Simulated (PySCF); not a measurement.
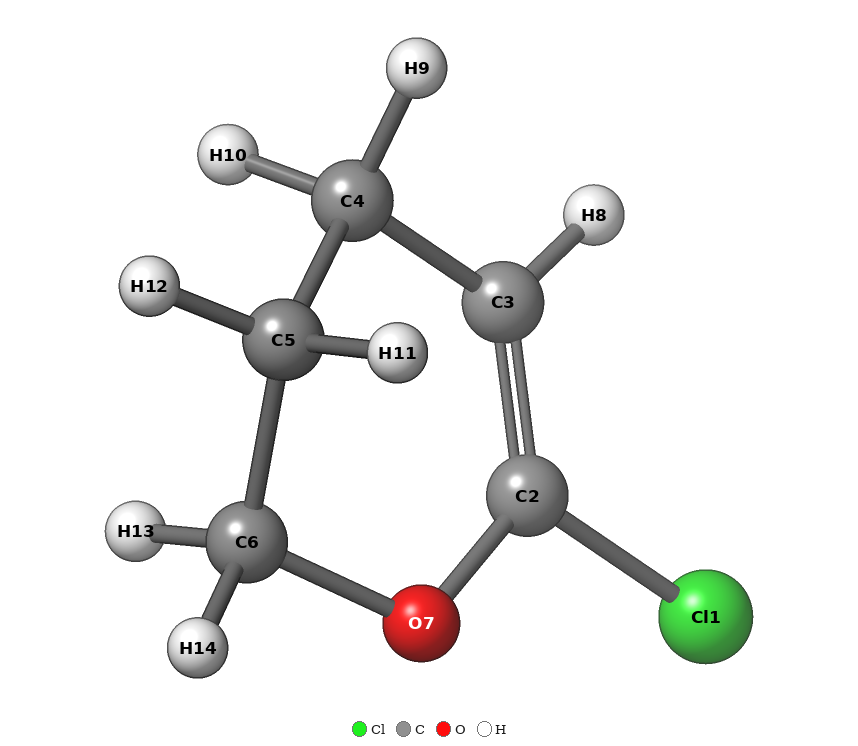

The computed structure is the end point of a GFN2-xTB optimisation. No frequency run is at hand to confirm it as a minimum. Electric field gradients from the ground-state density, PBE0/pcSseg-1 (PySCF 2.14.0), non-relativistic apart from any core potentials.

Give the largest field-gradient component, the quadrupole coupling constant and the asymmetry for 35Cl at Cl1 (Q = −81.7 mb), 17O at O7 (Q = −25.6 mb).

```json
{"atom": "Cl1", "V_zz (a.u.)": "3.940", "e²qQ/h (MHz)": "−75.6", "η": "0.07"}
{"atom": "O7", "V_zz (a.u.)": "1.883", "e²qQ/h (MHz)": "−11.32", "η": "0.78"}
```

Time and hardware: the PBE0/pcSseg-1 NMR shielding run behind this took 22 s of wall time on one thread of Intel Xeon Platinum 8488C. Shared host.
